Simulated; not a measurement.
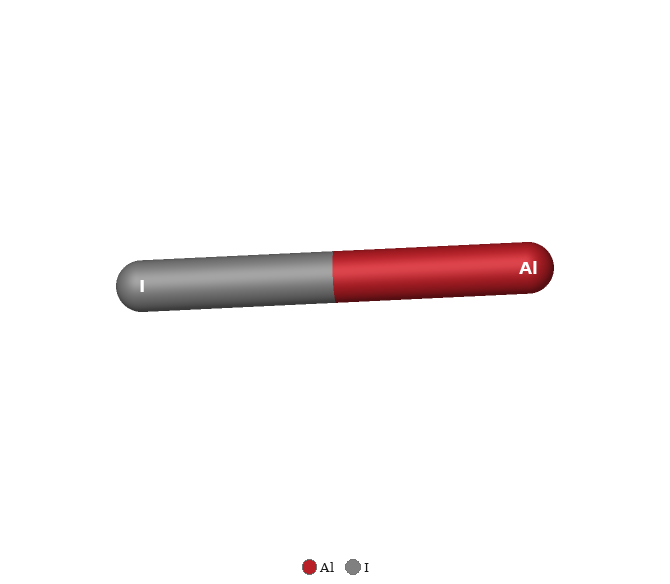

The picture shows the input geometry.

Input:

```yaml
crystal:
  periodic: [false, false, false]
  atoms:
    - {symbol: Al, position_ang: [0.000000, 0.000000, -0.007483]}
    - {symbol: I, position_ang: [-0.000000, -0.000000, 2.544585]}
basis:
  gaussian: {orbitals: def2-SVP}
hamiltonian: {xc: {name: r2SCAN}, dispersion: d3bj}
md: {timestep: 0.5 fs, n_steps: 50, ensemble: nve, temperature: 500, initial_velocities: maxwell_boltzmann, seed: 830}
```

Command:

```sh
dft run in.yaml --threads 2 --pin off --events-out ev --progress --plain --max-ram 32768MiB --backend cpu
```

What the program printed (its end):

```
mean field -14698.97306043 eV, -540.1772966492 hartree, gradient 2.5e-5 eV, S^2 0.000000; 1 other end points of the search recorded, 0 dependent functions left out
the calculation of the forces begins
reference -14698.97306777 eV, -540.1772969187 hartree; 19, 19 occupied and 25, 25 virtual orbitals, 509 factors
md step    50: t =    25.00 fs  T =     0.1 K  F+E_penalty+E_count = -14698.98537237 eV  E_kin = 0.000006 eV  conserved = -14698.98536670 eV  (23 SCF iters)
Total energy: -14698.98537970 eV, -540.1777493738 hartree
Atom 0 at     0.000000     0.000000     0.049124 Å, force    -0.000000    -0.000000    -0.648158 eV/Å
Atom 1 at    -0.000000    -0.000000     2.532550 Å, force     0.000000     0.000000     0.648158 eV/Å
Dipole moment:    -0.000000     0.000000    -0.232523 e Å
```

Self-consistency was reached.

Time and hardware: the run behind this (2 atoms in its input) needed 38 s of wall time on 2 threads of AMD EPYC 7R13. The host was shared with other jobs. The program was a development build.
